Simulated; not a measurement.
# Li, Li53 defect cell: relaxing cell and atoms, single point and relaxing the atoms

Aim: for Li, Li53 defect cell, 3 runs in a chain (relaxing cell and atoms, single point and relaxing the atoms).

Program: an electronic-structure code. Level of theory: DFT PBE, scalar-relativistic, plane waves, PAW. These are calculated values, not measurements.

## Step 1: The structure to begin with

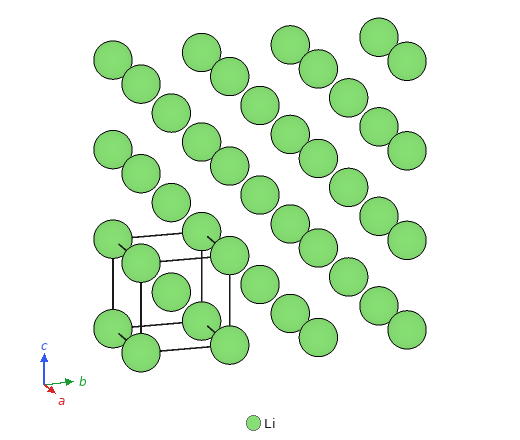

Start, viewed slightly off an axis; lithium green. 1×3×3 cells are drawn. Atoms on the faces are drawn again on the opposite ones.

As a file:

```cif
data_structure
_symmetry_space_group_name_H-M 'P 1'
_symmetry_Int_Tables_number 1
_cell_length_a 3.4700
_cell_length_b 3.4700
_cell_length_c 3.4700
_cell_angle_alpha 90.000
_cell_angle_beta 90.000
_cell_angle_gamma 90.000
_cell_volume 41.78
loop_
_atom_site_label
_atom_site_type_symbol
_atom_site_fract_x
_atom_site_fract_y
_atom_site_fract_z
_atom_site_occupancy
Li1 Li 0.00000 0.00000 0.00000 1
Li2 Li 0.50000 0.50000 0.50000 1
```

## Step 2: Relaxing cell and atoms: Li, no spin

Contents of input.yaml:

```yaml
crystal:
  lattice:
    - [3.47, 0.0, 0.0]
    - [0.0, 3.47, 0.0]
    - [0.0, 0.0, 3.47]
  atoms:
    - { symbol: Li, position: [0.0, 0.0, 0.0] }
    - { symbol: Li, position: [0.5, 0.5, 0.5] }
scf:
  occupations: { method: methfessel_paxton, width: 0.1 }
output:
  forces: true
  stress: true
  eigenvalues: true
  write_density: true
  write_potential: true
  elf: true
  volumetric_format: npy
hamiltonian:
  xc: pbe
kpoints:
  mp_grid: { grid: [20, 20, 20] }
relax:
  f_tol: 0.005
  cell: { stress_tol: 0.02 }
basis:
  ecutwfc: 600
```

Launch:

```
$ dft run input.yaml --threads 8 --pin off --max-ram 24576MiB --backend cpu --events-out ev --progress --plain --runs-dir out
```

Standard output, cut to the lines that bear on the results:

```text
Warning: RAYON_NUM_THREADS=8 ignored (pool sized by the plan → 8); use --threads N
[...]
Pseudopotentials: kind: paw
Pseudopotential: Li, paw, valence charge 3, recommended cutoff 420 eV (normal), Li.paw
Functional definition: PBE
[...]
Crystal: 2 atoms, lattice volume = 41.782 Å³
Basis set: ecut = 600 eV, 1365 PW (Γ), exchange–correlation on 60×60×60 points (8 copies of the dense FFT grid, shifted against one another)
Bands: 7, of which v1, the nominal top of the filled ones, is band 3 counted from 1 (2 counted from 0)
Symmetry: 96 space group operations
Space group: Im-3m (ITA 229), of the structure as read, at distance tolerance 3.5e-5 Å
k-points: 286 of 8000
[...]
SCF iter   1: F=—  HF=-409.371100 eV  |F-HF|=—  |Δ(HF+E_count)|=         —  Δρ=1.53e-4  dr2=7.72e-6  ethr=1.77e-3  ⟨swp⟩=4.1  Hψ=13856  notcnv=0
[...]
relax step   1: F+E_penalty+E_count = -409.37107706 eV  Δ(F+E_penalty+E_count) = +0.000e0 eV  max|allowed force component| = 1.150e-29 eV/Å  Δτ_max = 0.0000 Å  P = -0.409 GPa  Ω = 41.782 Å³  (3 SCF iters, dr2 threshold 1.00e-7 eV, accepted)
[...]
relax step   3: F+E_penalty+E_count = -409.37276855 eV  Δ(F+E_penalty+E_count) = -4.087e-4 eV  max|allowed force component| = 6.769e-31 eV/Å  Δτ_max = 0.0000 Å  P = +0.008 GPa  Ω = 40.482 Å³  energy of the carried Pulay correction = +2.255e-5 eV  (3 SCF iters, dr2 threshold 1.05e-7 eV, accepted)
[...]
relax step   4: F+E_penalty+E_count = -409.37274665 eV  Δ(F+E_penalty+E_count) = +2.190e-5 eV  max|allowed force component| = 7.806e-32 eV/Å  Δτ_max = 0.0000 Å  P = +0.008 GPa  Ω = 40.482 Å³  stress off target by 7.62e-3 GPa  SCF on the basis re-selected at this cell (its energy is not [...]
SCF converged after 3 iterations
Stability not checked: this state was not tested for a lower state beside it, because cold or Methfessel-Paxton smearing, or corrected tetrahedra, fill the levels in a way that the test cannot read (fill_not_monotonic; see scf.lower_state_search)
Free energy (F): -409.372747 eV
[...]
E sigma→0 (E₀):  -409.372627 eV
Entropy (-TS):   -0.000478 eV (-0.239 meV/atom)
Fermi energy:    1.046584 eV
[...]
--- Forces (eV/Å), atoms counted from 1 ---
  atom   1  Li     0.00000000    -0.00000000     0.00000000
  atom   2  Li    -0.00000000     0.00000000     0.00000000
[...]
--- Stress (GPa, compression-positive) ---
        0.007618       0.000000       0.000000
        0.000000       0.007618      -0.000000
        0.000000      -0.000000       0.007618
  P = ⅓ Tr σ = 0.0076 GPa (0.076 kbar)
--- Band table (eV; the first three rows and the last of 286) ---
  k-point 0: bands = ["-45.4848", "-45.4521", "-2.5481", "6.5551", "6.5551", "6.5551", "8.8087"]
[...]
--- Relaxed structure (3 steps of the walk, 3 accepted, 1 SCFs on fresh bases) ---
  F+E_penalty+E_count = -409.37274665 eV   max|allowed force component| = 7.806e-32 eV/Å   (the final SCF, on the basis selected at the relaxed cell)
  cell:  # Å, volume = 40.4817 Å³
    - [3.4336247963626074, 2.2388935603501617e-33, 5.456801509097168e-34]
    - [2.2388935603501617e-33, 3.4336247963626074, -7.382731453484404e-34]
    - [5.456801509097168e-34, -7.382731453484404e-34, 3.4336247963626074]
  atoms:
    - { symbol: Li, position: [0.0, 0.0, 0.0] }
    - { symbol: Li, position: [0.5, 0.5, 0.5] }
```

Wall time 2.3 s (8 threads of AMD EPYC 9R45 (Zen 5), shared host); peak memory 0.6 GiB.

Step by step:

```csv
step,energy from step 1 (eV/cell),largest force component (eV/Å),pressure (GPa),volume (Å³)
1,0.0000,0.0000,-0.41,41.78
2,-0.0013,0.0000,-0.20,41.12
3,-0.0017,0.0000,0.01,40.48
4,-0.0017,0.0000,0.01,40.48
```

Step 1 is the start. Step 4 repeats the geometry before it on a plane-wave basis chosen anew for that cell, so its energy need not be comparable with the rows above.

|  | before | after | change |
| --- | --- | --- | --- |
| a (Å) | 3.470 | 3.434 | -1.0 % |
| b (Å) | 3.470 | 3.434 | -1.0 % |
| c (Å) | 3.470 | 3.434 | -1.0 % |
| volume (Å³/atom) | 20.89 | 20.24 | -3.1 % |
| shortest distance (Å) | 3.005 | 2.974 | -1.0 % |
| space group (0.01 Å) | Im-3m | Im-3m | same |

Forces and stress were held to the start's 96 operations: a distortion of lower symmetry was not tested.

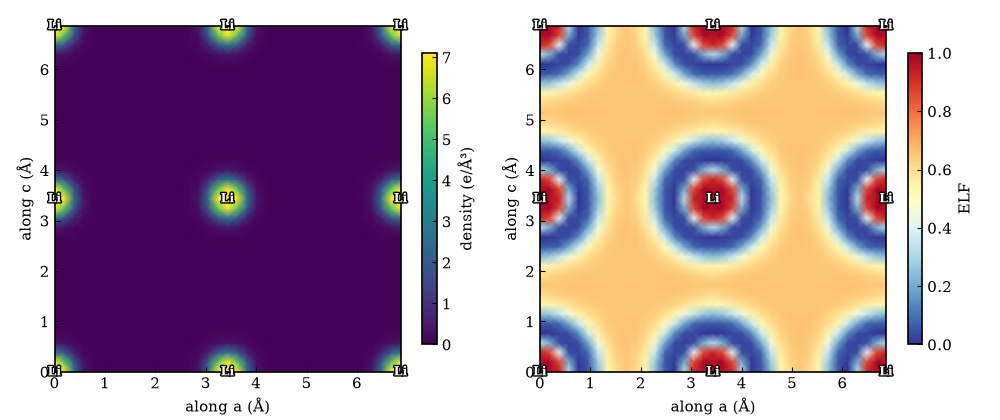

Density (left) and ELF (right) in a lattice plane of the grid's cell (edges 3.43 and 3.43 Å, at 0.000 of the third edge), which holds Li. Only atoms in the plane are labelled; the density scale stops at 7.11 e/Å³. Both are smooth fields of the valence electrons: close to the nuclei they are not physical.

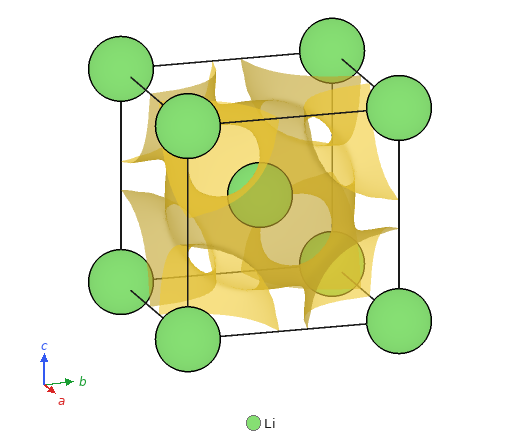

Surface of ELF = 0.60, drawn in one cell.

Maxima of ELF outside the ion cores: 0.66 between the atoms, 1.9 Å from Li.

## Step 3: Single point

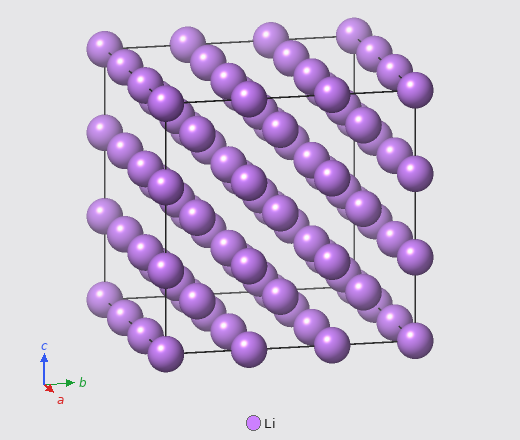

The structure of this step (lithium purple).

It takes the final geometry of step 2: a supercell is built.

Contents of input.yaml:

```yaml
crystal:
  lattice:
    - [10.3008743891, 0.0, 0.0]
    - [0.0, 10.3008743891, 0.0]
    - [0.0, 0.0, 10.3008743891]
  atoms:
    - { symbol: Li, position: [0.0, 0.0, 0.0] }
    - { symbol: Li, position: [0.0, 0.0, 0.3333333333] }
    - { symbol: Li, position: [0.0, 0.0, 0.6666666667] }
    - { symbol: Li, position: [0.0, 0.3333333333, 0.0] }
    - { symbol: Li, position: [0.0, 0.3333333333, 0.3333333333] }
    - { symbol: Li, position: [0.0, 0.3333333333, 0.6666666667] }
    - { symbol: Li, position: [0.0, 0.6666666667, 0.0] }
    - { symbol: Li, position: [0.0, 0.6666666667, 0.3333333333] }
    - { symbol: Li, position: [0.0, 0.6666666667, 0.6666666667] }
    - { symbol: Li, position: [0.3333333333, 0.0, 0.0] }
    - { symbol: Li, position: [0.3333333333, 0.0, 0.3333333333] }
    - { symbol: Li, position: [0.3333333333, 0.0, 0.6666666667] }
    - { symbol: Li, position: [0.3333333333, 0.3333333333, 0.0] }
    - { symbol: Li, position: [0.3333333333, 0.3333333333, 0.3333333333] }
    - { symbol: Li, position: [0.3333333333, 0.3333333333, 0.6666666667] }
    - { symbol: Li, position: [0.3333333333, 0.6666666667, 0.0] }
    - { symbol: Li, position: [0.3333333333, 0.6666666667, 0.3333333333] }
    - { symbol: Li, position: [0.3333333333, 0.6666666667, 0.6666666667] }
    - { symbol: Li, position: [0.6666666667, 0.0, 0.0] }
    - { symbol: Li, position: [0.6666666667, 0.0, 0.3333333333] }
    - { symbol: Li, position: [0.6666666667, 0.0, 0.6666666667] }
    - { symbol: Li, position: [0.6666666667, 0.3333333333, 0.0] }
    - { symbol: Li, position: [0.6666666667, 0.3333333333, 0.3333333333] }
    - { symbol: Li, position: [0.6666666667, 0.3333333333, 0.6666666667] }
    - { symbol: Li, position: [0.6666666667, 0.6666666667, 0.0] }
    - { symbol: Li, position: [0.6666666667, 0.6666666667, 0.3333333333] }
    - { symbol: Li, position: [0.6666666667, 0.6666666667, 0.6666666667] }
    - { symbol: Li, position: [0.1666666667, 0.1666666667, 0.1666666667] }
    - { symbol: Li, position: [0.1666666667, 0.1666666667, 0.5] }
    - { symbol: Li, position: [0.1666666667, 0.1666666667, 0.8333333333] }
    - { symbol: Li, position: [0.1666666667, 0.5, 0.1666666667] }
    - { symbol: Li, position: [0.1666666667, 0.5, 0.5] }
    - { symbol: Li, position: [0.1666666667, 0.5, 0.8333333333] }
    - { symbol: Li, position: [0.1666666667, 0.8333333333, 0.1666666667] }
    - { symbol: Li, position: [0.1666666667, 0.8333333333, 0.5] }
    - { symbol: Li, position: [0.1666666667, 0.8333333333, 0.8333333333] }
    - { symbol: Li, position: [0.5, 0.1666666667, 0.1666666667] }
    - { symbol: Li, position: [0.5, 0.1666666667, 0.5] }
    - { symbol: Li, position: [0.5, 0.1666666667, 0.8333333333] }
    - { symbol: Li, position: [0.5, 0.5, 0.1666666667] }
    - { symbol: Li, position: [0.5, 0.5, 0.5] }
    - { symbol: Li, position: [0.5, 0.5, 0.8333333333] }
    - { symbol: Li, position: [0.5, 0.8333333333, 0.1666666667] }
    - { symbol: Li, position: [0.5, 0.8333333333, 0.5] }
    - { symbol: Li, position: [0.5, 0.8333333333, 0.8333333333] }
    - { symbol: Li, position: [0.8333333333, 0.1666666667, 0.1666666667] }
    - { symbol: Li, position: [0.8333333333, 0.1666666667, 0.5] }
    - { symbol: Li, position: [0.8333333333, 0.1666666667, 0.8333333333] }
    - { symbol: Li, position: [0.8333333333, 0.5, 0.1666666667] }
    - { symbol: Li, position: [0.8333333333, 0.5, 0.5] }
    - { symbol: Li, position: [0.8333333333, 0.5, 0.8333333333] }
    - { symbol: Li, position: [0.8333333333, 0.8333333333, 0.1666666667] }
    - { symbol: Li, position: [0.8333333333, 0.8333333333, 0.5] }
    - { symbol: Li, position: [0.8333333333, 0.8333333333, 0.8333333333] }
scf:
  occupations: { method: methfessel_paxton, width: 0.1 }
output:
  forces: true
  stress: true
  eigenvalues: true
hamiltonian:
  xc: pbe
kpoints:
  mp_grid: { grid: [4, 4, 4] }
basis:
  ecutwfc: 600
```

Launch:

```
$ dft run input.yaml --threads 8 --pin off --max-ram 24576MiB --backend cpu --events-out ev --progress --plain --runs-dir out
```

Standard output, cut to the lines that bear on the results:

```text
Warning: RAYON_NUM_THREADS=8 ignored (pool sized by the plan → 8); use --threads N
[...]
[... 3 set-up lines as earlier in the session ...]
[...]
Crystal: 54 atoms, lattice volume = 1093.005 Å³
Basis set: ecut = 600 eV, 36377 PW (Γ), exchange–correlation on 180×180×180 points (8 copies of the dense FFT grid, shifted against one another)
Bands: 135, of which v1, the nominal top of the filled ones, is band 81 counted from 1 (80 counted from 0)
Symmetry: 2592 space group operations
Space group: Im-3m (ITA 229), of the structure as read, at distance tolerance 1.0e-4 Å
k-points: 10 of 64
[...]
SCF iter   1: F=—  HF=-11053.027871 eV  |F-HF|=—  |Δ(HF+E_count)|=         —  Δρ=1.39e-4  dr2=1.49e-4  ethr=1.77e-3  ⟨swp⟩=10.3  Hψ=7717  notcnv=0  defer=93
[...]
Free energy (F): -11053.022124 eV
[...]
E sigma→0 (E₀):  -11053.016659 eV
Entropy (-TS):   -0.021861 eV (-0.405 meV/atom)
Fermi energy:    1.041113 eV
[...]
--- Forces (eV/Å), atoms counted from 1 ---
  atom   1  Li     0.00000000    -0.00000000    -0.00000000
  atom   2  Li     0.00000000     0.00000000    -0.00000000
  atom   3  Li    -0.00000000     0.00000000    -0.00000000
  atom   4  Li     0.00000000     0.00000000    -0.00000000
  atom   5  Li    -0.00000000    -0.00000000     0.00000000
  atom   6  Li    -0.00000000     0.00000000    -0.00000000
  atom   7  Li     0.00000000     0.00000000    -0.00000000
  atom   8  Li    -0.00000000     0.00000000     0.00000000
[...]
--- Stress (GPa, compression-positive) ---
        0.031979       0.000000      -0.000000
        0.000000       0.031979      -0.000000
       -0.000000      -0.000000       0.031979
  P = ⅓ Tr σ = 0.0320 GPa (0.320 kbar)
--- Band table (eV; the first three rows and the last of 10) ---
[...]
```

Run time: 16 s. Hardware: 8 threads of AMD EPYC 9R45 (Zen 5), shared host; peak memory 12 GiB.

## Step 4: Relaxing the atoms: Li53 defect cell

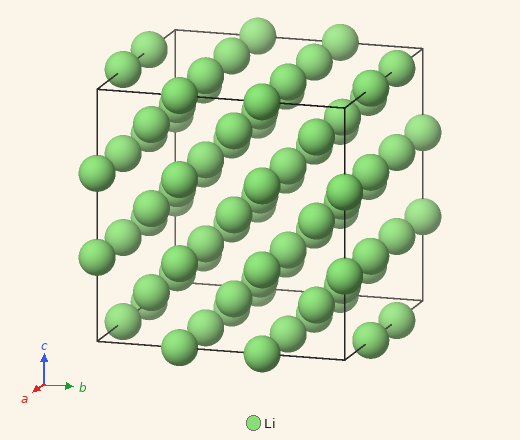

The structure of this step (lithium green).

It takes the final geometry of step 3: 1 atom is removed.

input.yaml, as its differences from that of step 3:

```diff
@@ -6,3 +6,2 @@
   atoms:
-    - { symbol: Li, position: [0.0, 0.0, 0.0] }
     - { symbol: Li, position: [0.0, 0.0, 0.3333333333] }
@@ -64,3 +63,3 @@
   forces: true
-  stress: true
+  stress: false
   eigenvalues: true
@@ -72 +71,4 @@
   ecutwfc: 600
+relax:
+  f_tol: 0.01
+  adjacent_minimum: "off"
```

Launch:

```
$ dft run input.yaml --threads 8 --pin off --max-ram 24576MiB --backend cpu --events-out ev --progress --plain --runs-dir out
```

Standard output, cut to the lines that bear on the results:

```text
Warning: RAYON_NUM_THREADS=8 ignored (pool sized by the plan → 8); use --threads N
[...]
[... 3 set-up lines as earlier in the session ...]
[...]
Crystal: 53 atoms, lattice volume = 1093.005 Å³
Basis set: ecut = 600 eV, 36377 PW (Γ), exchange–correlation on 180×180×180 points (8 copies of the dense FFT grid, shifted against one another)
Bands: 133, of which v1, the nominal top of the filled ones, is band 80 counted from 1 (79 counted from 0)
Symmetry: 48 space group operations
Space group: Pm-3m (ITA 221), of the structure as read, at distance tolerance 1.0e-4 Å
k-points: 10 of 64
[...]
SCF iter   1: F=—  HF=-10847.723912 eV  |F-HF|=—  |Δ(HF+E_count)|=         —  Δρ=2.68e-4  dr2=5.40e-3  ethr=1.77e-3  ⟨swp⟩=10.9  Hψ=8464  notcnv=0  defer=121
[...]
    - { symbol: Li, position: [0.5, 0.5, 0.5] }
    - { symbol: Li, position: [0.5, 0.5, 0.8339890071497154] }
    - { symbol: Li, position: [0.5, 0.8322539412903597, 0.16774605870964043] }
    - { symbol: Li, position: [0.5, 0.8339890071497154, 0.5] }
    - { symbol: Li, position: [0.5, 0.8322539412903597, 0.8322539412903597] }
    - { symbol: Li, position: [0.8442660829447932, 0.15573391705520687, 0.15573391705520687] }
    - { symbol: Li, position: [0.8322539412903597, 0.16774605870964043, 0.5] }
    - { symbol: Li, position: [0.8442660829447932, 0.15573391705520687, 0.8442660829447932] }
    - { symbol: Li, position: [0.8322539412903597, 0.5, 0.16774605870964043] }
    - { symbol: Li, position: [0.8339890071497154, 0.5, 0.5] }
    - { symbol: Li, position: [0.8322539412903597, 0.5, 0.8322539412903597] }
    - { symbol: Li, position: [0.8442660829447932, 0.8442660829447932, 0.15573391705520687] }
    - { symbol: Li, position: [0.8322539412903597, 0.8322539412903597, 0.5] }
    - { symbol: Li, position: [0.8442660829447932, 0.8442660829447932, 0.8442660829447932] }
```

Wall time 57 s (8 threads of AMD EPYC 9R45 (Zen 5), shared host); peak memory 12 GiB.

The steps of the relaxation:

| step | energy from step 1 (eV/cell) | largest force component (eV/Å) |
| --- | --- | --- |
| 1 | 0.0000 | 0.0827 |
| 2 | -0.0758 | 0.0243 |
| 3 | -0.0985 | 0.0158 |
| 4 | -0.1018 | 0.0014 |

Step 1 is the start.

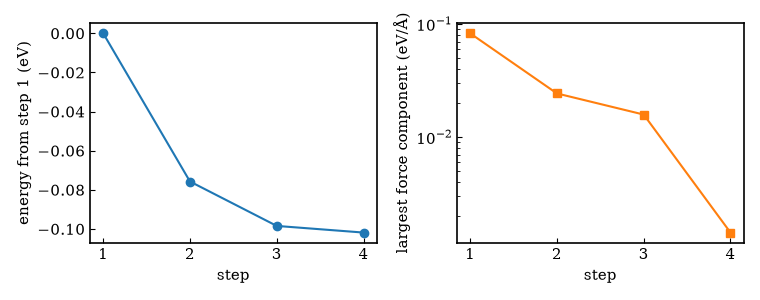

Energy and largest force along the relaxation.

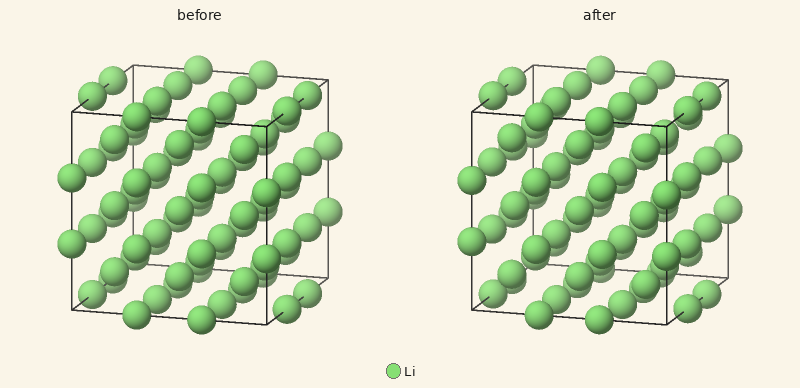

The structure before (left) and after (right) the relaxation, drawn at the same scale.

## Step 5: The runs side by side

| step | system | k mesh | energy (eV) | gap on the mesh (eV) | time |
| --- | --- | --- | --- | --- | --- |
| 2 | Li | 20×20×20 | -409.373 | 0.00 | 2.3 s |
| 3 | Li | 4×4×4 | -11053.017 | 0.00 | 16 s |
| 4 | Li53 defect cell | 4×4×4 | -10847.825 | 0.00 | 57 s |

Totals of different systems or levels have different zeros; only balanced differences at one level mean anything.

```
            quantity                                                                      value
relaxed cell, step 2  a = 3.434 Å, b = 3.434 Å, c = 3.434 Å, α = 90.00°, β = 90.00°, γ = 90.00°
```

In words: The values hold for the settings typed; their convergence was not tested in this session.
